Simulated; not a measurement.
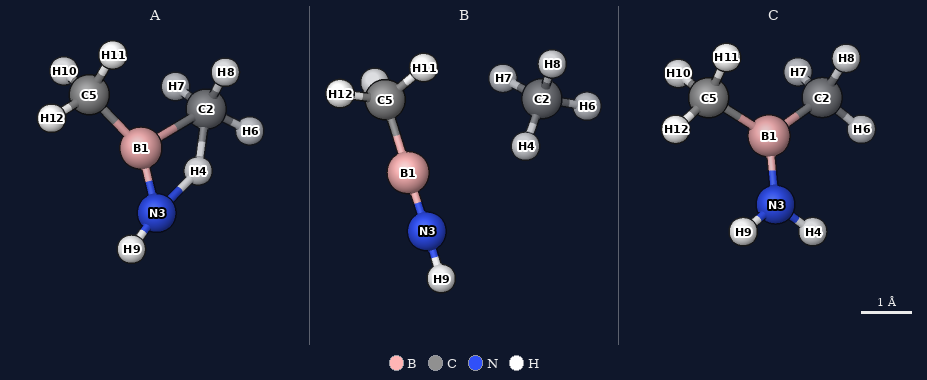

Three geometries of C2H8BN: a saddle point and the two minima that it joins, in shuffled order. Style: ball-and-stick. Shown at a tilt. Sticks join atoms that are closer than about 1.2 times the sum of their covalent radii (a little more with hydrogen).

Stationary points at PBE0-D4/def2-TZVP, single-point energies with CCSD(T)/CBS (def2-TZVPP where no basis is named). The energies are electronic, without zero-point or thermal terms, and both ends are the minima reached downhill from the saddle, with any fragments still in contact. CCSD(T)/CBS stands for a frozen-core estimate: MP2 correlation extrapolated from def2-TZVPP and def2-QZVPP, CCSD(T) minus MP2 from the smaller set.

Question: Which frame is the transition state, what reaction does it lead through, and what barrier is to be expected?

Answer: Frame A is the saddle point. Counted by bonded pieces, C holds C₂H₈BN and B holds CH₄ + CH₄BN. From C over the saddle to B, a bond forms: C2–H4 (2.78 → 1.30 → 1.09 Å). Bonds break: B1–C2 (1.58 → 1.85 → 3.72 Å), N3–H4 (1.01 → 1.40 → 3.11 Å). The saddle has one imaginary mode, 1366i cm⁻¹. With CCSD(T)/CBS the barrier is 3.49 eV from C and 2.22 eV from B, and B lies 1.27 eV above C.

Time and hardware: 3 of the runs behind this (PBE0-D4/def2-TZVP vibrational analysis; inputs of 12 atoms) took 89 to 98 s of wall time each, on 4 threads of Arm Neoverse V1. Launch command: `dft run in.yaml --threads 4 --pin off --events-out ev --progress --plain --max-ram 9574MiB`. The hosts were shared, so the times are rough. The program was a development build.
